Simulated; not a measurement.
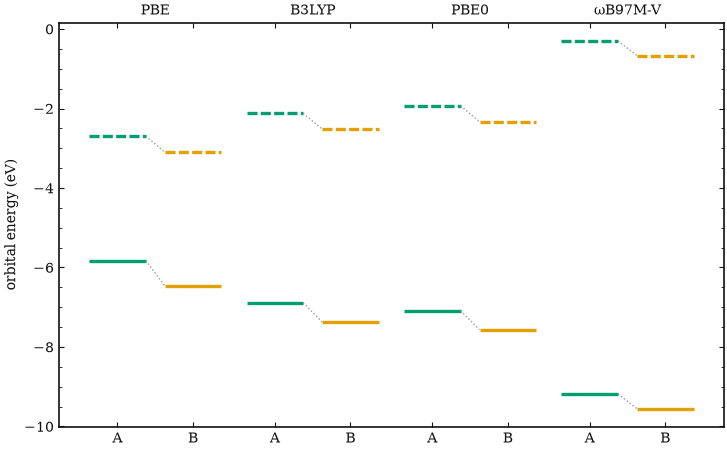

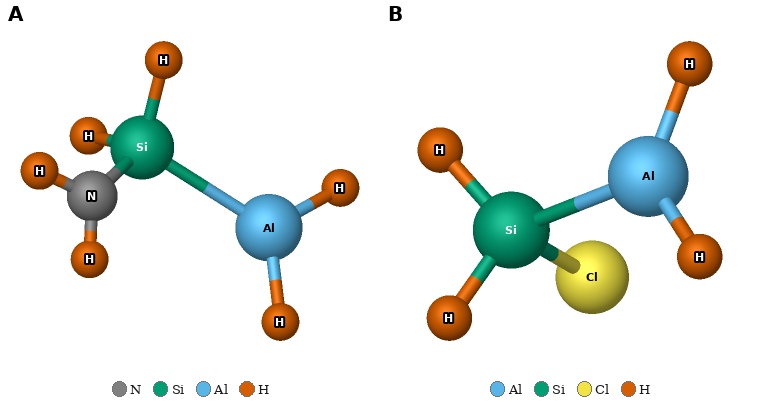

One change: A, AlSiNH₆ (SMILES N[SiH2][AlH2]), becomes B, AlSiH₄Cl (SMILES [AlH2][SiH2]Cl). NH₂ on Si is replaced by Cl. HOMO (solid) and LUMO (dashed) computed in def2-TZVPP at PBE0-D4/def2-TZVP geometries, both minima by their frequencies, gas phase.

Q: What does the change do to HOMO and LUMO?

A: PBE: the HOMO falls by 0.63 eV, the LUMO falls by 0.40 eV, and the separation goes from 3.13 to 3.36 eV. B3LYP: the HOMO falls by 0.48 eV, the LUMO falls by 0.39 eV, and the separation goes from 4.77 to 4.86 eV. PBE0: the HOMO falls by 0.48 eV, the LUMO falls by 0.40 eV, and the separation goes from 5.16 to 5.23 eV. ωB97M-V: the HOMO falls by 0.37 eV, the LUMO falls by 0.37 eV, and the separation goes from 8.88 to 8.89 eV.

Q: Do the functionals agree on the effect?

A: They agree on the direction for both levels; the HOMO shift lies between −0.63 and −0.37 eV and the LUMO shift between −0.40 and −0.37 eV, while the separations themselves differ by up to 5.7 eV between functionals.
